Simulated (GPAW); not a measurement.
## S K ELNES/XANES of a WS2 monolayer from DFT

Aim: the polarisation-dependent near-edge structure of a WS2 monolayer.

Program: GPAW 26.7.0. Level of theory: X-ray absorption from dipole matrix elements to empty bands, plane-wave PAW PBE, without spin-orbit coupling. Results are calculated unless marked as measured.

## (1) Starting point

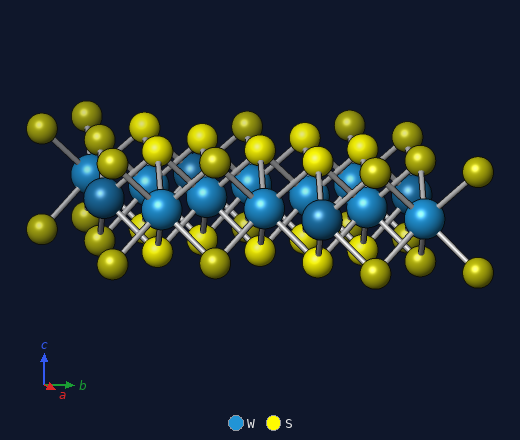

The starting structure, seen slightly off an axis (tungsten blue, sulfur yellow). Some periodic images of atoms are drawn too.

The cell holds 21 atoms: 7 W and 14 S. Its edges and angles: a = 8.413 Å, b = 8.413 Å, c = 12.740 Å, α = 90.0°, β = 90.0°, γ = 60.0°. It derives from WS2. 21-site supercell of WS2 monolayer. Vacuum lies along c.

## (2) Relaxation

Bond lengths around the absorber set the edge shape, so the atoms are relaxed before any spectrum.

The input, relax.py:

```python
import numpy as np
from ase import Atoms
from ase.parallel import parprint, paropen
from gpaw import GPAW, PW, FermiDirac, Mixer, MixerDif, setup_paths
from ase.optimize import BFGS

atoms = Atoms('W7S14',
    cell=[[-6.36, -5.50792157, 0],
     [1.59, -8.26188235, 0],
     [0, 0, 12.74]],
    scaled_positions=[[0, 0, 0.5],
     [0.2857143, 0.1428571, 0.5],
     [0.1428571, 0.5714286, 0.5],
     [0.5714286, 0.2857143, 0.5],
     [0.4285714, 0.7142857, 0.5],
     [0.8571429, 0.4285714, 0.5],
     [0.7142857, 0.8571429, 0.5],
     [0.7619048, 0.047619, 0.6232339],
     [0.047619, 0.1904762, 0.6232339],
     [0.9047619, 0.6190476, 0.6232339],
     [0.3333333, 0.3333333, 0.6232339],
     [0.1904762, 0.7619048, 0.6232339],
     [0.6190476, 0.4761905, 0.6232339],
     [0.4761905, 0.9047619, 0.6232339],
     [0.7619048, 0.047619, 0.3767661],
     [0.047619, 0.1904762, 0.3767661],
     [0.9047619, 0.6190476, 0.3767661],
     [0.3333333, 0.3333333, 0.3767661],
     [0.1904762, 0.7619048, 0.3767661],
     [0.6190476, 0.4761905, 0.3767661],
     [0.4761905, 0.9047619, 0.3767661]],
    pbc=True)
atoms.calc = GPAW(legacy_gpaw=True, mode=PW(400, force_complex_dtype=True), xc='PBE', setups={},
    kpts={'size': (2, 2, 1), 'gamma': True}, occupations=FermiDirac(0.08),
    charge=0, mixer=Mixer(0.05, 8, 50), maxiter=150,
    convergence={'density': 0.0001, 'eigenstates': 1e-6}, txt='relax.txt')
steps = []
opt = BFGS(atoms, logfile='-')
opt.attach(lambda: steps.append([atoms.get_potential_energy(), float(np.linalg.norm(atoms.get_forces(), axis=1).max())]))
done = opt.run(fmax=0.06, steps=35)
out = dict(done=bool(done), steps=steps, frac=atoms.get_scaled_positions().tolist())
import json
with paropen('out.json', 'w') as f:
    json.dump(out, f)
```

Run with:

```console
$ OMP_NUM_THREADS=1 mpirun -n 4 gpaw python relax.py
```

Numbers of over 12 decimals in the logs are rounded to 6 here.

Output:

```text
Input parameters:
  convergence: {density: 0.0001,
                eigenstates: 1e-06}
  kpts: {gamma: True,
         size: (2, 2, 1)}
  maxiter: 150
  mixer: {backend: pulay,
          beta: 0.05,
          method: separate,
          nmaxold: 8,
          weight: 50}
  mode: {ecut: 400.0,
         force_complex_dtype: True,
         name: pw}
  occupations: {fixmagmom: False,
                name: fermi-dirac,
[...]
Direct/indirect transitions are different
Direct gap: 2.397 eV
Transition at: (s=0, k=0, n=90, [0.00, 0.00, 0.00])

Forces in eV/Ang:
[...]
19 S     0.00014    0.00021    0.01127
 20 S     0.00010   -0.00022    0.01128
Step     Time          Energy          fmax
BFGS:    0 23:09:50     -155.588870        0.106671
BFGS:    1 23:10:06     -155.590527        0.074916
BFGS:    2 23:10:34     -155.591903        0.012152
[key lines of the parts left out:]
Converged after 7 iterations.
Dipole moment: (9.183009, 26.509039, -0.000000) |e|*Ang
Free energy:   -155.591903
Fermi level: 1.91544
```

Elapsed: 2.3 min, on 4 MPI ranks of Arm Neoverse V1, shared host; peak memory 0.53 GiB.

In 2 steps the energy fell by 3 meV (energies extrapolated to zero smearing) and the largest force to 0.012 eV/Å. Atom 11 (S; the text counts from 1, the script from 0) is among those that moved most, by 0.01 Å.

## (3) The field without a hole

A plain self-consistent run shows whether there is a gap, which decides the set-up of the core-hole run.

The input, scf.py:

```python
import numpy as np
from ase import Atoms
from ase.parallel import parprint, paropen
from gpaw import GPAW, PW, FermiDirac, Mixer, MixerDif, setup_paths
from gpaw.test import gen
setup_paths.insert(0, '.')
gen('S', name='nch1s', xcname='PBE', corehole=(1, 0, 0), write_xml=True)
from gpaw.mpi import world
world.barrier()

atoms = Atoms('W7S14',
    cell=[[-6.36, -5.50792157, 0],
     [1.59, -8.26188235, 0],
     [0, 0, 12.74]],
    scaled_positions=[[1, 1, 0.5],
     [0.2857164, 0.1428544, 0.5],
     [0.1428544, 0.5714291, 0.5],
     [0.5714292, 0.2857164, 0.5],
     [0.4285744, 0.7142868, 0.5],
     [0.8571388, 0.4285744, 0.5],
     [0.7142868, 0.8571388, 0.5],
     [0.7619053, 0.0476171, 0.6236344],
     [0.0476171, 0.1904776, 0.6236344],
     [0.9047573, 0.6190492, 0.6236327],
     [0.3333333, 0.3333333, 0.6236346],
     [0.1904776, 0.7619054, 0.6236344],
     [0.6190492, 0.4761935, 0.6236327],
     [0.4761935, 0.9047573, 0.6236327],
     [0.7619053, 0.0476171, 0.3763656],
     [0.0476171, 0.1904776, 0.3763656],
     [0.9047573, 0.6190492, 0.3763673],
     [0.3333333, 0.3333333, 0.3763654],
     [0.1904776, 0.7619054, 0.3763656],
     [0.6190492, 0.4761935, 0.3763673],
     [0.4761935, 0.9047573, 0.3763673]],
    pbc=True)
atoms.calc = calc = GPAW(legacy_gpaw=True, mode=PW(400, force_complex_dtype=True), xc='PBE', setups={7: 'nch1s'},
    kpts={'size': (4, 4, 1), 'gamma': True}, occupations=FermiDirac(0.05),
    charge=0, mixer=Mixer(0.05, 8, 50), maxiter=150,
    convergence={'density': 0.0001, 'eigenstates': 1e-6}, txt='scf.txt')
energy = atoms.get_potential_energy() + calc.get_reference_energy()
ef = calc.get_fermi_level()
out = dict(energy=energy, fermi=ef, forces=atoms.get_forces().tolist())
parprint(f'all-electron energy {energy:.4f} eV, Fermi level {ef:.4f} eV')
ev = np.array([[calc.get_eigenvalues(k, s) for k in range(len(calc.get_ibz_k_points()))] for s in range(calc.get_number_of_spins())])
out['homo'], out['lumo'], out['counts'] = ev[ev < ef].max(), ev[ev > ef].min(), sorted(set((ev < ef).sum((0, 2)).tolist()))
out['filled'] = (ev[:, 0] < ef).sum(1).tolist()
import json
with paropen('out.json', 'w') as f:
    json.dump(out, f)
```

Run with:

```console
$ OMP_NUM_THREADS=1 mpirun -n 4 gpaw python scf.py
```

Output:

```text
Input parameters:
  convergence: {density: 0.0001,
                eigenstates: 1e-06}
  kpts: {gamma: True,
         size: (4, 4, 1)}
  maxiter: 150
  mixer: {backend: pulay,
          beta: 0.05,
          method: separate,
          nmaxold: 8,
          weight: 50}
  mode: {ecut: 400.0,
         force_complex_dtype: True,
         name: pw}
  occupations: {fixmagmom: False,
                name: fermi-dirac,
                width: 0.05}
  setups: {7: nch1s}
  xc: PBE

Initialize ...

[... PAW data sets ...]

Reference energy: -3223408.380453  # eV

Spin-paired calculation

[... convergence settings ...]
Symmetries present (total): 1
  [... symmetry matrices ...]

16 k-points: 4 x 4 x 1 Monkhorst-Pack grid + [1/8,1/8,0.000000]
10 k-points in the irreducible part of the Brillouin zone
       k-points in crystal coordinates                weights
   0:     0.00000000    0.00000000    0.00000000          1/16
   1:     0.00000000    0.25000000    0.00000000          2/16
   2:     0.00000000    0.50000000    0.00000000          1/16
   3:     0.25000000   -0.25000000    0.00000000          2/16
   4:     0.25000000    0.00000000    0.00000000          2/16
   5:     0.25000000    0.25000000    0.00000000          2/16
   6:     0.25000000    0.50000000    0.00000000          2/16
   7:     0.50000000    0.00000000    0.00000000          1/16
   8:     0.50000000    0.25000000    0.00000000          2/16
   9:     0.50000000    0.50000000    0.00000000          1/16

Wave functions: Plane wave expansion
  Cutoff energy: 400.000 eV
  Number of coefficients (min, max): 14174, 14243
  Pulay-stress correction: 0.000000 eV/Ang^3 (de/decut=0.000000)
  Using FFTW library
  Wavefunction extrapolation:
    Improved wavefunction reuse through dual PAW basis

Occupation numbers: Fermi-Dirac:
  width: 0.0500  # eV

Eigensolver
   Davidson(niter=2)

Densities:
  Coarse grid: 40*40*60 grid
  Fine grid: 80*80*120 grid
  Total Charge: 0.000000

Density mixing:
  Method: separate
  Backend: pulay
  Linear mixing parameter: 0.05
  old densities: 8
  Width of damping distribution: 1.1
  Damping of long wavelength oscillations: 50

[... Hamiltonian set-up ...]
Number of atoms: 21
Number of atomic orbitals: 147
Number of bands in calculation: 114
Number of valence electrons: 182
Bands to converge: occupied

... initialized

Initializing position-dependent things.

Density initialized from atomic densities
Creating initial wave functions:
  114 bands from LCAO basis set

                           S

             S       SW
               S       S
                W       W  S
          S  S    S  S
           W       W
               S       S
             W
       W  S       S

Atomic positions and initial magnetic moments

Positions:
   0 W     -4.770000  -13.769804    6.370000    ( 0.0000,  0.0000,  0.0000)
   1 W     -1.590018   -2.753950    6.370000    ( 0.0000,  0.0000,  0.0000)
   2 W      0.000018   -5.507911    6.370000    ( 0.0000,  0.0000,  0.0000)
   3 W     -3.180001   -5.507942    6.370000    ( 0.0000,  0.0000,  0.0000)
   4 W     -1.590017   -8.261908    6.370000    ( 0.0000,  0.0000,  0.0000)
   5 W     -4.769969   -8.261885    6.370000    ( 0.0000,  0.0000,  0.0000)
   6 W     -3.180013  -11.015816    6.370000    ( 0.0000,  0.0000,  0.0000)
[...]
18 S     -0.000008   -7.343908    4.794898    ( 0.0000,  0.0000,  0.0000)
  19 S     -3.180005   -7.343929    4.794919    ( 0.0000,  0.0000,  0.0000)
  20 S     -1.590027  -10.097835    4.794919    ( 0.0000,  0.0000,  0.0000)

Unit cell:
           periodic     x           y           z      points  spacing
  1. axis:    yes   -6.360000   -5.507922    0.000000    40     0.1822
  2. axis:    yes    1.590000   -8.261882    0.000000    40     0.1822
  3. axis:    yes    0.000000    0.000000   12.740000    60     0.2123

  Lengths:   8.413489   8.413489  12.740000
  Angles:   90.000000  90.000000  60.000000

Effective grid spacing dv^(1/3) = 0.2011

iter:   1  -157.512488
iter:   2  -157.675126   -0.86  -1.22
iter:   3  -156.818193   -1.59  -1.24
iter:   4  -155.670733   -1.33  -1.30
iter:   5  -156.052109   -1.48  -1.55
iter:   6  -155.930830   -2.66  -1.83
iter:   7  -155.632732   -1.87  -1.87
iter:   8  -155.611208   -3.26  -2.45
iter:   9  -155.611232c  -3.87  -2.71
iter:  10  -155.609096c  -3.77  -2.70
iter:  11  -155.608973c  -4.42  -3.50
iter:  12  -155.609037c  -4.70  -3.58
iter:  13  -155.609119c  -4.65  -3.55
iter:  14  -155.609119c  -5.19  -3.54
iter:  15  -155.609107c  -5.47  -3.54
iter:  16  -155.609032c  -5.59  -3.54
iter:  17  -155.608987c  -5.36  -3.65
iter:  18  -155.608976c  -6.17c -4.06c

Converged after 18 iterations.

Dipole moment: (9.182944, 26.508874, -0.000000) |e|*Ang

Energy contributions relative to reference atoms: (reference = -3223408.380453)

Kinetic:        +99.884849
Potential:     -117.138991
External:        +0.000000
XC:            -138.881788
Entropy (-ST):   -0.000000
Local:           +0.526954
SIC:             +0.000000
--------------------------
Free energy:   -155.608976
Extrapolated:  -155.608976

Showing only first 2 kpts
 Kpt  Band  Eigenvalues  Occupancy
  0    89      0.10779    2.00000
  0    90      0.85140    2.00000
  0    91      3.25004    0.00000
  0    92      3.25006    0.00000

  1    89      0.43837    2.00000
  1    90      0.77780    2.00000
  1    91      3.00390    0.00000
  1    92      3.02925    0.00000

Fermi level: 1.87592

Gap: 2.086 eV
Transition (v -> c):
  (s=0, k=0, n=90, [0.00, 0.00, 0.00]) -> (s=0, k=8, n=91, [0.50, 0.25, 0.00])
Direct/indirect transitions are different
Direct gap: 2.144 eV
Transition at: (s=0, k=8, n=90, [0.50, 0.25, 0.00])

Forces in eV/Ang:
  0 W     0.00000   -0.00000    0.00000
  1 W     0.00035    0.00034    0.00000
  2 W     0.00011   -0.00048    0.00000
  3 W    -0.00045    0.00015    0.00000
  4 W     0.00029    0.00043    0.00000
  5 W    -0.00052    0.00005    0.00000
  6 W     0.00022   -0.00046    0.00000
[...]
18 S     0.00054   -0.00021    0.01105
 19 S    -0.00022   -0.00017    0.01016
 20 S    -0.00004    0.00027    0.01016
Scalar-relativistic atomic PBE calculation for S (Sulfur, Z=16)
Core hole in 1s state (1s occupation: 2.0)
450 radial gridpoints.
|------------------------------------------------|
|------------------------------------------------|
[... the atom generator's iteration count ...]

Energy contributions:
-------------------------
Kinetic:     +400.475044
XC:           -25.464799
Potential:   -774.020431
-------------------------
Total:       -399.010186

state      eigenvalue         ekin         rmax
-----------------------------------------------
1s^2.0 :   -88.400017   122.217219        0.063
2s^2.0 :    -7.779192    18.562705        0.388
2p^6.0 :    -5.751522    17.633089        0.326
3s^2.0 :    -0.634076     2.729428        1.412
3p^4.0 :    -0.257545     1.914451        1.605
-----------------------------------------------
(units: Bohr and Hartree)

Generating PAW setup
Kinetic energy of the core from tauc = 388.45302198035
Cutoffs:
rc(s)=1.840
rc(p)=1.850
rc(d)=1.700
rc(vbar)=1.720
rc(comp)=1.430
rc(nct)=1.850

Kinetic energy of the core states: 387.358382
Charge: 0.0
Core electrons: 10.0
Valence electrons: 6.0
Pseudo-core charge: 0.058697
Shape function alpha=4.890
Pseudo-electron charge 6.443685
state    eigenvalue         norm
--------------------------------
3s(2) :    -0.634076     1.192540
*s    :     0.365924
3p(4) :    -0.257545     0.999977
*p    :     0.742455
*d    :     0.000000
--------------------------------

Diagonalizing with gridspacing h=0.050

state   all-electron     PAW
-------------------------------
3s:      -0.634076    -0.634693
3p:      -0.257545    -0.257957
*d:                    0.042231
*f:                    0.074234
-------------------------------
all-electron energy -3223563.9894 eV, Fermi level 1.8759 eV
```

Run time: 2.8 min. Hardware: 4 MPI ranks; peak memory 0.42 GiB.

The mesh shows a gap of 2.09 eV. The excited electron is kept all the same, which keeps the cell neutral.

## (4) Reference energy of the cell

The photon energy needs a difference of total energies, so the cell and mesh of the coming hole run are first run without a hole.

Changes to scf.py since step 3:

```diff
@@ -14,3 +14,3 @@
      [0, 0, 12.74]],
-    scaled_positions=[[1, 1, 0.5],
+    scaled_positions=[[0, 0, 0.5],
      [0.2857164, 0.1428544, 0.5],
@@ -37,3 +37,3 @@
 atoms.calc = calc = GPAW(legacy_gpaw=True, mode=PW(400, force_complex_dtype=True), xc='PBE', setups={7: 'nch1s'},
-    kpts={'size': (4, 4, 1), 'gamma': True}, occupations=FermiDirac(0.05),
+    kpts={'size': (2, 2, 1), 'gamma': True}, occupations=FermiDirac(0.02),
     charge=0, mixer=Mixer(0.05, 8, 50), maxiter=150,
```

Output:

```text
Input parameters:
  convergence: {density: 0.0001,
                eigenstates: 1e-06}
  kpts: {gamma: True,
         size: (2, 2, 1)}
  maxiter: 150
  mixer: {backend: pulay,
          beta: 0.05,
          method: separate,
          nmaxold: 8,
          weight: 50}
  mode: {ecut: 400.0,
         force_complex_dtype: True,
         name: pw}
  occupations: {fixmagmom: False,
                name: fermi-dirac,
[...]
3s(2) :    -0.634076     1.192540
*s    :     0.365924
3p(4) :    -0.257545     0.999977
*p    :     0.742455
*d    :     0.000000
--------------------------------

Diagonalizing with gridspacing h=0.050

state   all-electron     PAW
-------------------------------
3s:      -0.634076    -0.634693
3p:      -0.257545    -0.257957
*d:                    0.042231
*f:                    0.074234
-------------------------------
all-electron energy -3223563.9721 eV, Fermi level 1.7525 eV
[key lines of the parts left out:]
Converged after 18 iterations.
Dipole moment: (9.182938, 26.508857, -0.000000) |e|*Ang
Free energy:   -155.591605
Fermi level: 1.75246
```

Run time: 73 s. Hardware: 4 MPI ranks; peak memory 0.49 GiB.

Reference energy: -3223563.972 eV with the cores included.

(Continued in part 2 of 2.)

[Banner, clock and machine lines of the logs are left out without a mark of their own.]

[Logs are printed without paths, hosts, clocks, repeated set-up lines and the standing remarks that a program may print on its own settings, such as how far it seeks lower states.]

[Hosts, paths, dates, database ids (printed as entryN), source tags and the programs' standing remarks are cut or masked in the printed files.]

[Lists of maxima count a maximum above −3 eV only where it reaches 4 % of the highest in the window and stands out from its surroundings by 2 % of it (1.5 % where it reaches 55 %); shoulders and weaker maxima are passed over, and of the rest the first, up to two pre-edge ones and the few strongest are named.]
